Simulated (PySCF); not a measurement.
**C2H8F2Si2: density, localisation and related maps**

```xyz
14

C    -2.2915   -0.2764    0.0105
C    -0.9332    0.1731   -0.4896
F    -0.8252    1.5578   -0.3117
Si    0.5588   -0.6389    0.4192
Si    2.4377    0.6208   -0.0339
F     3.6789   -0.2497    0.5301
H    -2.4007   -1.3437   -0.1588
H    -2.3839   -0.0785    1.0755
H    -3.0911    0.2493   -0.5089
H    -0.8741    0.0312   -1.5755
H     0.5687   -2.0350   -0.0499
H     0.1893   -0.6954    1.8424
H     2.7833    0.7959   -1.4430
H     2.5823    1.8890    0.6713
```

Geometry: GFN2-xTB.

Computed with PySCF 2.14.0, PBE0/pcSseg-1, SCF density, gas phase, non-relativistic.

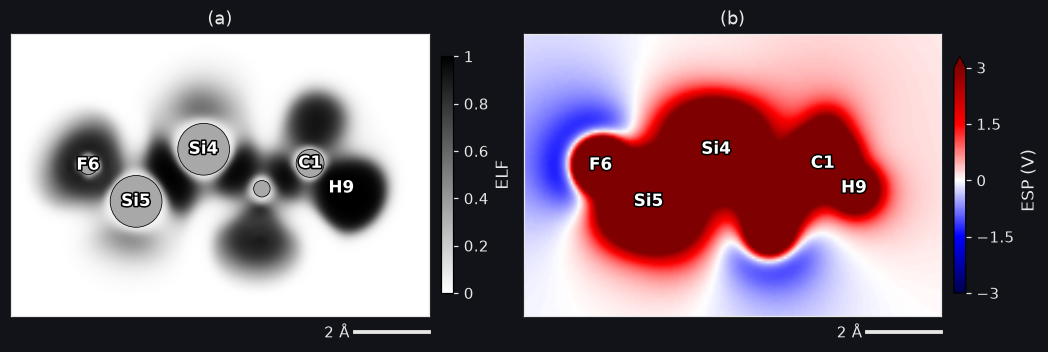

Figure 1. (a) electron localisation function; (b) electrostatic potential on the plane of atoms Si4, Si5 and F6. Grey discs cover the atomic cores in the ELF map.

> What do the fields say about this system?

The section cuts through C, Si, F and H sites.
Si–F (1.62 Å): the ELF peaks at about 0.85 in the valence shell of F, 0.6 Å from its nucleus, and is about 0.50 at the midpoint.
Si–Si (2.31 Å): the ELF peaks at about 1 between the atoms: a shared electron pair.
C–H (1.09 Å): the ELF climbs to about 1 towards the hydrogen, as it does in any bond to H; a covalent bond by its length.
The ELF also peaks beside F3 and F6, away from the bonds: lone-pair regions.
In this plane, outside the dense part of the molecule, the potential is most negative (−1.3 V) near F6.

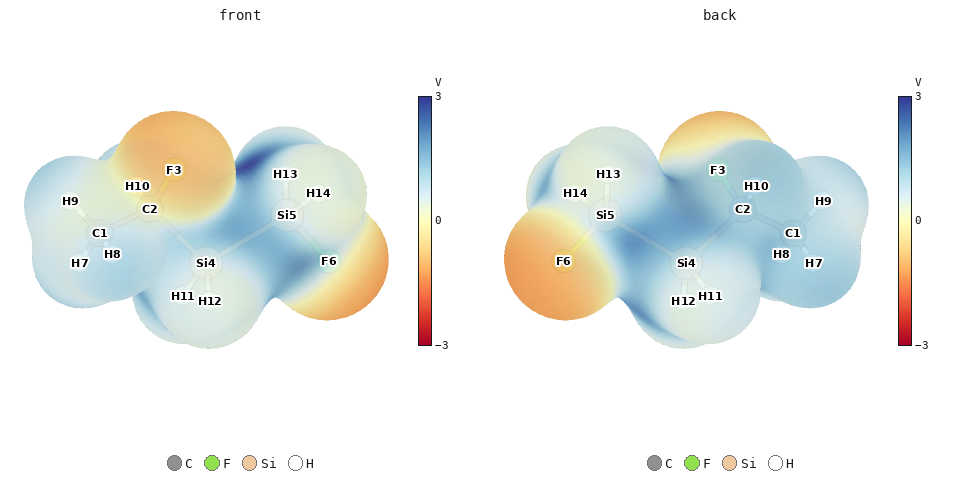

Figure 2. The electrostatic potential painted on the density surface at 0.004 e/bohr³, seen from the front and from behind; the colour scale runs from red (negative) to blue (positive).

> Which sites attract a positive test charge, and which a negative one?

A positive charge is drawn to the negative regions and a negative charge to the positive ones. The most negative region (about −1.3 V, or −30 kcal/mol for a unit charge) lies over F6, the most positive (about +2.6 V, or +60 kcal/mol for a unit charge) over Si5.

Cost: the PBE0/pcSseg-1 NMR shielding run behind this (14 atoms in its input) needed 22 s (wall time) on one thread of Arm Neoverse V2, with a peak memory of 0.72 GiB. The host was shared with other jobs, which can slow a run.
